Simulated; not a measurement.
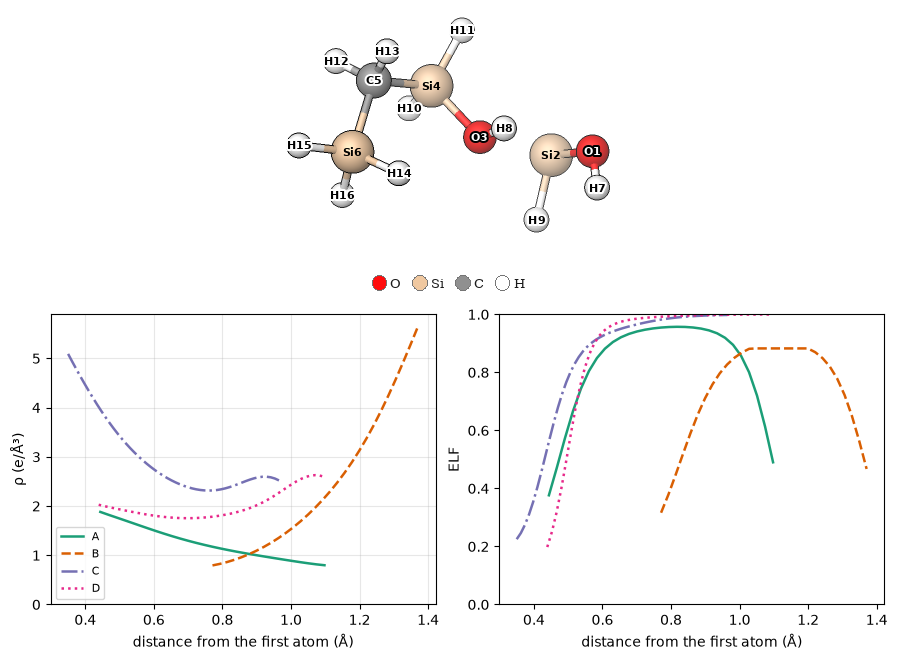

The picture shows: CH₁₀O₂Si₃. Total electron density and ELF along straight lines between neighbouring atoms. The curves leave out the atomic cores. The structure is drawn too.

Method: RKS PBE0/6-31G*.

```xyz
16

O     0.1052    2.0273    2.8258
Si   -1.2795    1.0871    2.4579
O    -0.1998    0.4870    0.6977
Si   -0.1688   -1.1788    0.2992
C     0.7996   -1.4004   -1.2831
Si    0.5196   -0.0286   -2.5516
H     0.0762    2.9222    2.4665
H     0.6377    0.8938    0.9819
H    -2.0252    2.1408    1.6145
H    -1.5972   -1.5191    0.1151
H     0.4290   -1.9388    1.4270
H     0.5011   -2.3594   -1.7285
H     1.8733   -1.4760   -1.0697
H     1.1831    1.2270   -2.1033
H     1.0965   -0.4176   -3.8697
H    -0.9358    0.2307   -2.7265
```

Question: Which curve belongs to which contact (C–H, C–Si, O–H and Si–O)? The first atom named is at distance zero.

Answer: Curve A: C–Si (1.87 Å): ρ at the midpoint is about 0.96 e/Å³; the ELF peaks at about 0.95 between the atoms: a covalent bond. Curve B: Si–O (1.71 Å): ρ is about 0.96 e/Å³ halfway; the ELF peaks at about 0.90 between the atoms, as expected for a shared but strongly polarised pair. Curve C: O–H (0.96 Å): the density is about 3.6 e/Å³ at the midpoint; the ELF climbs to about 1 towards the hydrogen, as it does in any bond to H: an ordinary covalent bond to hydrogen. Curve D: C–H (1.10 Å): ρ is about 1.9 e/Å³ halfway; the ELF climbs to about 1 towards the hydrogen (an ordinary covalent bond to hydrogen).

The PBE0/6-31G* relaxation behind this (16 atoms in its input) needed 1.7 min on 2 threads of Intel Xeon Platinum 8559C (Emerald Rapids), with a peak memory of 0.33 GiB. The command was `dft run input.yaml --threads 2 --pin off --max-ram 3072MiB --backend cpu --events-out ev --progress --plain --runs-dir out`. The host was shared, so the time is rough. The program was a development build.
